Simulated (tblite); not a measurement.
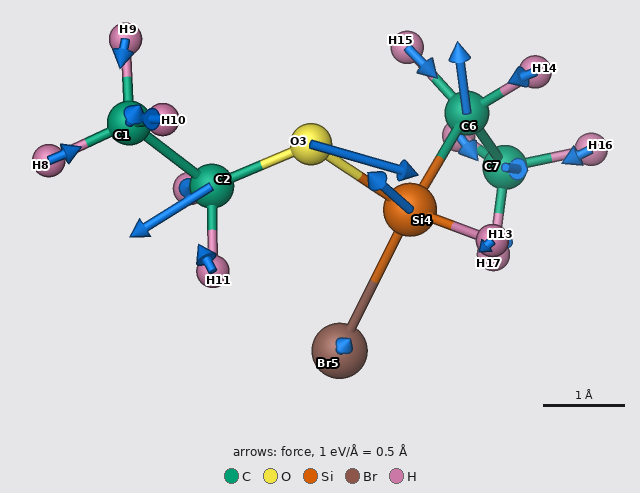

Starting geometry of C4H11BrOSi with the computed forces as blue arrows. Style: ball-and-stick. Shown from a free direction.

Computed with GFN2-xTB geometry optimisation, gas phase (tblite 0.8.0). 

Q: Is this structure relaxed? If not, where do the atoms go?

A: It isn't relaxed: the largest force vector, on the O atom, is 3.05 eV/Å. The final displacements have little in common with the starting forces (cosine between the two patterns 0.16). After 226 geometry steps the energy has fallen by 0.964 eV. The atom that moves furthest after the best rigid fit is an H atom (2.08 Å). Largest moves by element: H 2.08 Å, O 1.30 Å, C 0.84 Å, Si 0.72 Å, Br 0.21 Å. Near-neighbour distances that change, for instance: O–Si 1.718 → 1.609 Å, C–O 1.358 → 1.402 Å, C–H 1.134 → 1.092 Å, Br–Si 2.253 → 2.225 Å. Bond angles that change, for instance: C–O–Si 114.1° → 129.9°, Br–Si–H 112.9° → 103.4°, O–Si–H 107.4° → 114.4°. Among other motions, groups turn about C–O by about 115°, C–C by about 55°, O–Si by about 55°.

Timing: the GFN2-xTB geometry optimisation behind this (18 atoms in its input) took 3.1 s (wall time) on one thread of Arm Neoverse N1, with a peak memory of 0.18 GiB. The host was shared with other jobs, which can slow a run.
